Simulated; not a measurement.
## Electronic structure of C6H2I2OS (SMILES O=C1C=C(I)C(=S)C=C1I) in real space

```xyz
12

C    -1.6207    0.9573   -2.8933
C    -2.0511    1.5428   -1.6067
C    -1.6603    1.0454   -0.4073
C    -0.7681   -0.1275   -0.3190
C    -0.3358   -0.7163   -1.5827
C    -0.7215   -0.2262   -2.7889
I    -2.3435    1.9688    1.3587
I    -0.0920   -1.0823   -4.5875
O    -1.9904    1.4291   -3.9551
S    -0.2478   -0.7897    1.0997
H    -2.7102    2.4097   -1.6950
H     0.3234   -1.5837   -1.5042
```

Geometry: r2SCAN-D4/def2-SVP; core potentials replace the inner electrons of I.

Level of theory: isolated molecule in a Gaussian basis; Kohn-Sham density functional theory, functional PBE0.

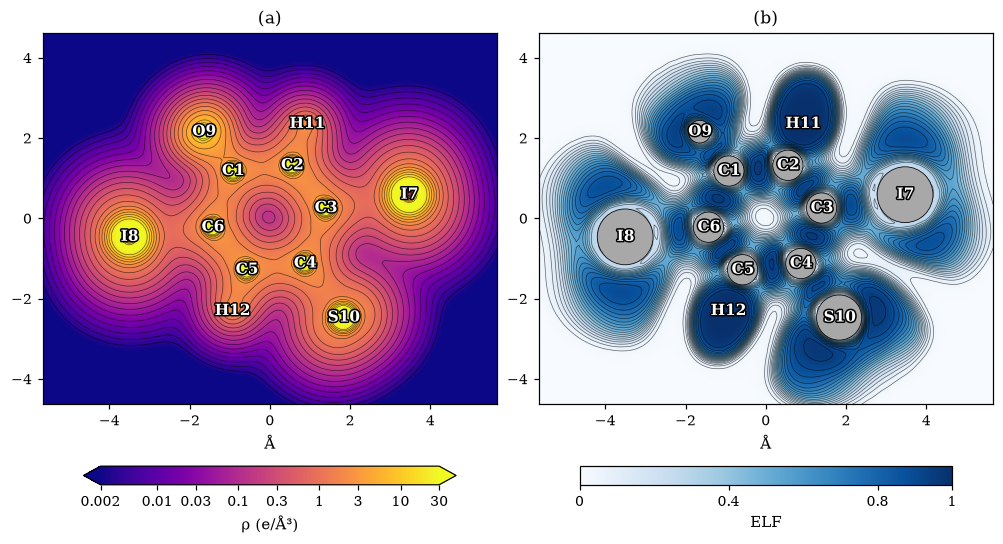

Figure 1. (a) electron density; (b) ELF on the molecular plane. Grey discs cover the atomic cores in the ELF map.

**Interpret the plot.**

Atoms in the plane: C, I, O, S and H. C–O (1.22 Å): ρ at the midpoint is about 3.2 e/Å³; the ELF peaks at about 0.85 between the atoms: a short, multiple covalent bond. C–C (1.36 Å): ρ at the midpoint is about 2.2 e/Å³; the ELF peaks at about 0.95 between the atoms; a covalent bond. C–S (1.65 Å): the density is about 1.6 e/Å³ at the midpoint; the ELF peaks at about 0.90 between the atoms; localised, covalent bonding. C–I (2.09 Å): ρ at the midpoint is about 0.86 e/Å³; the ELF peaks at about 0.90 between the atoms, as expected for localised, covalent bonding. C–H (1.09 Å): ρ at the midpoint is about 2 e/Å³; the ELF climbs to about 1 towards the hydrogen, as it does in any bond to H (a covalent bond by its length). The ELF also peaks beside S10, I8, I7 and O9, away from the bonds: lone-pair regions.

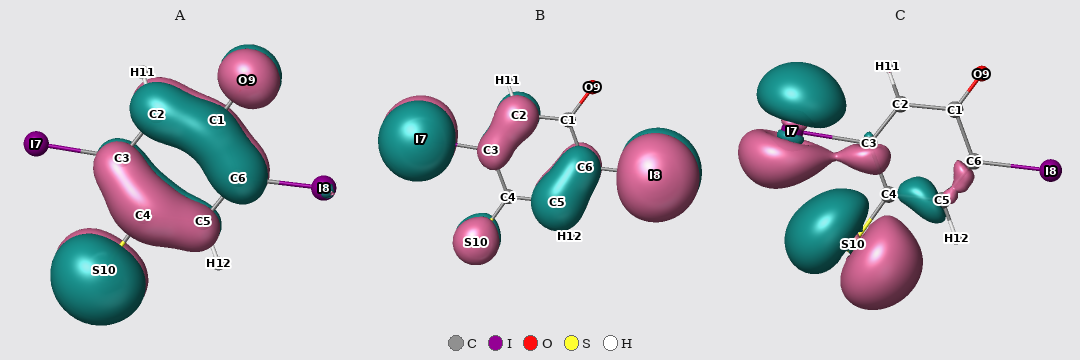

Figure 2. Three frontier orbitals at ±0.08 Å⁻³ᐟ² (teal and pink are the two phases), in no order.

**Which picture is the HOMO−1, the HOMO and the LUMO?**

B is the HOMO−1 (−7.52 eV). Its weight (Hirshfeld) is mainly on I8 (about 40 %), I7 (about 25 %), C5 (about 10 %) and C6 (about 5 %); it changes sign across the molecular plane (π type). C is the HOMO (−7.21 eV). By Hirshfeld shares it lies mainly on S10 (about 65 %) and I7 (about 25 %); it is symmetric in the molecular plane (an in-plane orbital: σ, lone-pair or in-plane π type). A is the LUMO (−4.56 eV). Its weight (Hirshfeld) is mainly on S10 (about 35 %), C4 (about 15 %), O9 (about 15 %), C1 (about 10 %), C2 (about 10 %) and C6 (about 10 %); it changes sign across the molecular plane (π type); π-bonding across C1–C2 and C1–C6; π-antibonding (a node) across C1–O9 and C4–S10.

**What is the HOMO–LUMO gap?**

2.65 eV between the orbital energies.

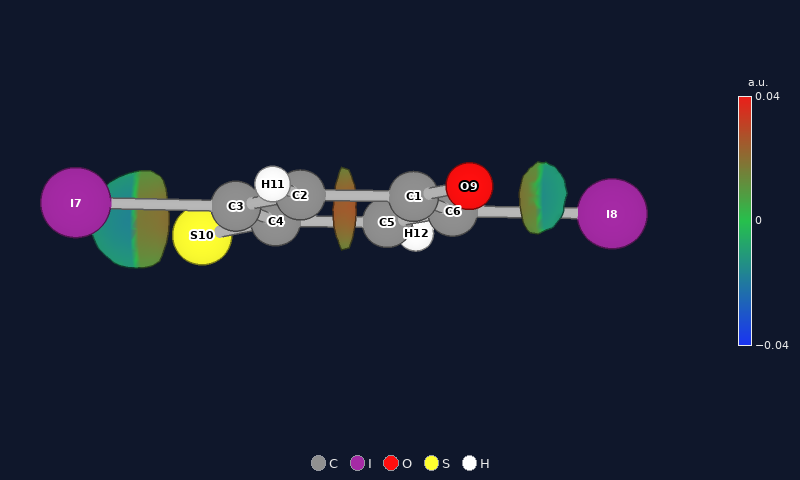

Figure 3. Non-covalent interaction (NCI) plot: the surface where the reduced density gradient is 0.5, for densities under 0.05 a.u., coloured by sign(λ₂)ρ; seen from one side.

**Identify the weak interactions.**

- Between S10 and C4 on one side and I7 and C3 on the other: a weak contact, attractive (blue-green) on one side and crowded (olive to red) on the other
- Between I8 on one side and O9 and C1 on the other: a weak contact, attractive (blue-green) on one side and crowded (olive to red) on the other
- Inside the ring or cage of C1, C2, C3, C4, C5 and C6: steric crowding (red)

Cost: the run behind this (12 atoms in its input) took 14 s (wall time) on 8 threads of AMD EPYC 7R43 (Zen 3). Command: `dft run input.yaml --threads 8 --pin off --max-ram 13920MiB --events-out events.jsonl --progress --plain --runs-dir runs`. The host was shared, so the time is rough. The program was a development build.
